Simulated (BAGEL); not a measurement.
# CH2N2 (methanediimine): HF/6-31G(d) (density fitting with cc-pvqz-jkfit, spherical functions)

Aim: the energy change on altering one bond length of CH2N2 (methanediimine) at HF/6-31G* (density fitting with cc-pvqz-jkfit, spherical functions), from 2 runs. 

Program for the calculation: BAGEL 1.2.2.

1 further run of the same task is left out (set aside as unsound or not needed).

## (1) Starting point

The species is CH2N2 (5 atoms), meant as a singlet with charge 0. SMILES: `N=C=N`. The coordinates come from a PBE0-D4/def2-TZVP relaxation.

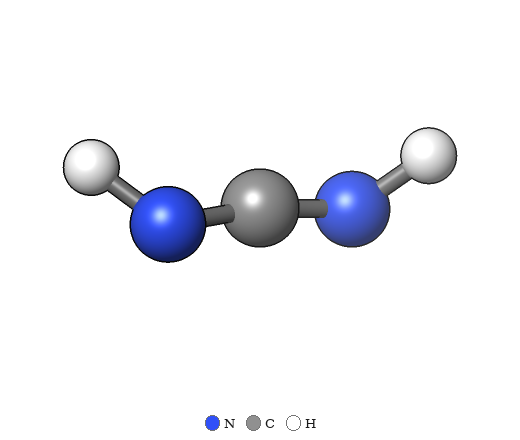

The structure, seen from a chosen angle (nitrogen blue, carbon grey, hydrogen white).

## (2) The energy at HF/6-31G(d) (density fitting with cc-pvqz-jkfit, spherical functions)

The input, job.json:

```json
{ "bagel" : [

{
  "title" : "molecule",
  "basis" : "6-31gs.json",
  "df_basis" : "cc-pvqz-jkfit",
  "angstrom" : "true",
  "geometry" : [
    { "atom" : "N", "xyz" : [   -1.223010,   -0.197100,   -0.034990 ] },
    { "atom" : "C", "xyz" : [   -0.008090,   -0.139620,   -0.075660 ] },
    { "atom" : "N", "xyz" : [    1.197320,   -0.245880,   -0.204970 ] },
    { "atom" : "H", "xyz" : [   -1.767940,    0.622550,   -0.262140 ] },
    { "atom" : "H", "xyz" : [    1.801730,   -0.039940,    0.577760 ] }
  ]
},
{
  "title" : "hf"
},
{
  "title" : "print",
  "file" : "orbitals.molden",
  "orbitals" : "true"
}

]}
```

The basis set 6-31G* is read from a file made from the Basis Set Exchange's data (not shown).

Launch:

```
$ BAGEL_NUM_THREADS=1 BAGEL job.json > job.out
```

Output:

```text
* using 1 threads per process

  ===============================================================
  ===============================================================

  *** Geometry ***

  { "atom" : "N", "xyz" : [     -2.311154,     -0.372465,     -0.066122 ] },
  { "atom" : "C", "xyz" : [     -0.015288,     -0.263844,     -0.142977 ] },
  { "atom" : "N", "xyz" : [      2.262607,     -0.464646,     -0.387337 ] },
  { "atom" : "H", "xyz" : [     -3.340922,      1.176449,     -0.495373 ] },
  { "atom" : "H", "xyz" : [      3.404776,     -0.075476,      1.091808 ] },

  Number of auxiliary basis functions:      420

  Since a DF basis is specified, we compute 2- and 3-index integrals:
    o Being stored without compression. Storage requirement is 0.007 GB

  Number of basis functions:       46
  Number of electrons      :       22

    * METHOD: MOLECULE                             0.12

  *** RHF ***

  === Nuclear Repulsion ===
    60.3799603032

      * DIIS with orbital gradients will be used.

  === RHF iteration (6-31gs.json) ===
      0       -147.74497661          0.02973018           0.01
      1       -147.85311165          0.01759086           0.01
      2       -147.89179424          0.00251430           0.01
      3       -147.89324917          0.00102282           0.01
      4       -147.89356008          0.00039069           0.01
      5       -147.89368724          0.00010856           0.01
      6       -147.89369767          0.00001979           0.01
      7       -147.89369788          0.00000551           0.01
      8       -147.89369789          0.00000194           0.01
      9       -147.89369789          0.00000065           0.01
     10       -147.89369789          0.00000016           0.01
     11       -147.89369789          0.00000006           0.01
     12       -147.89369789          0.00000003           0.01
     13       -147.89369789          0.00000001           0.01
     14       -147.89369789          0.00000001           0.01
    * SCF iteration converged.

    * Permanent dipole moment:
           (   -0.049427,    -0.853756,    -0.462419) a.u.

    * METHOD: HF                                   0.24

    * METHOD: PRINT                                0.01

  ===============================================================
```

Wall time 0.48 s (1 thread of Arm Neoverse V1, shared host).

## (3) The distorted shape

The input, input.json:

```json
{ "bagel" : [

{
  "title" : "molecule",
  "basis" : "6-31gs.json",
  "df_basis" : "cc-pvqz-jkfit",
  "angstrom" : true,
  "geometry" : [
    { "atom" : "N", "xyz" : [      -0.787089,      -0.852786,       0.146720 ] },
    { "atom" : "C", "xyz" : [       0.427831,      -0.795306,       0.106050 ] },
    { "atom" : "N", "xyz" : [       1.633241,      -0.901566,      -0.023260 ] },
    { "atom" : "H", "xyz" : [      -1.767940,       0.622550,      -0.262140 ] },
    { "atom" : "H", "xyz" : [       2.237651,      -0.695626,       0.759470 ] }
  ]
},

{ "title" : "hf" },

{ "title" : "print", "file" : "orbitals.molden", "orbitals" : true }

]}
```

The basis set 6-31G* is read from a file made from the Basis Set Exchange's data (not shown).

Launch:

```
$ BAGEL_NUM_THREADS=1 BAGEL input.json > input.out
```

Output:

```text
* using 1 threads per process

  ===============================================================
  ===============================================================

  *** Geometry ***

  { "atom" : "N", "xyz" : [     -1.487383,     -1.611532,      0.277261 ] },
  { "atom" : "C", "xyz" : [      0.808483,     -1.502911,      0.200405 ] },
  { "atom" : "N", "xyz" : [      3.086378,     -1.703713,     -0.043955 ] },
  { "atom" : "H", "xyz" : [     -3.340922,      1.176449,     -0.495373 ] },
  { "atom" : "H", "xyz" : [      4.228548,     -1.314543,      1.435190 ] },

  Number of auxiliary basis functions:      420

  Since a DF basis is specified, we compute 2- and 3-index integrals:
    o Being stored without compression. Storage requirement is 0.007 GB

  Number of basis functions:       46
  Number of electrons      :       22

    * METHOD: MOLECULE                             0.17

  *** RHF ***

  === Nuclear Repulsion ===
    58.0784200791

      * DIIS with orbital gradients will be used.

  === RHF iteration (6-31gs.json) ===
      0       -147.51790897          0.03167539           0.01
      1       -147.65643380          0.02226268           0.02
      2       -147.73191969          0.00297864           0.01
      3       -147.73445410          0.00133694           0.01
      4       -147.73484403          0.00055826           0.01
      5       -147.73496227          0.00020318           0.01
      6       -147.73498668          0.00009678           0.01
      7       -147.73499213          0.00003550           0.01
      8       -147.73499289          0.00001249           0.01
      9       -147.73499295          0.00000522           0.01
     10       -147.73499296          0.00000270           0.01
     11       -147.73499296          0.00000174           0.01
     12       -147.73499296          0.00000089           0.01
     13       -147.73499296          0.00000050           0.01
     14       -147.73499296          0.00000025           0.01
     15       -147.73499296          0.00000011           0.01
     16       -147.73499296          0.00000005           0.01
     17       -147.73499296          0.00000003           0.01
     18       -147.73499296          0.00000002           0.01
     19       -147.73499296          0.00000001           0.01
    * SCF iteration converged.

    * Permanent dipole moment:
           (   -0.160352,    -0.887801,    -0.448248) a.u.

    * METHOD: HF                                   0.32

    * METHOD: PRINT                                0.01

  ===============================================================
```

It took 0.65 s on 1 thread of Arm Neoverse V1, shared host.

## (4) Results

At HF/6-31G* (density fitting with cc-pvqz-jkfit, spherical functions):

| quantity | value |
| --- | --- |
| first shape: total energy | -147.89370 Eh |
| first shape: dipole moment | 2.47 D |
| first shape: HOMO energy | -11.37 eV |
| first shape: LUMO energy | 5.19 eV |
| first shape: HOMO–LUMO gap | 16.57 eV |
| distorted shape: total energy | -147.73499 Eh |
| distorted shape: dipole moment | 2.56 D |
| distorted shape: HOMO energy | -10.35 eV |
| distorted shape: LUMO energy | -0.23 eV |
| distorted shape: HOMO–LUMO gap | 10.12 eV |
| energy change with the N1–H4 bond stretched from 1.010 to 1.818 Å | 4.319 eV |

One bond (distorted shape) is far stretched, which a spin-restricted single reference describes badly; a broken-symmetry solution may lie lower. With the N1–H4 bond stretched from 1.010 to 1.818 Å the energy rises by 4.32 eV (100 kcal/mol). The first shape isn't relaxed at this level, so the change isn't measured from a minimum. A restricted reference can't describe the breaking bond well at this length.
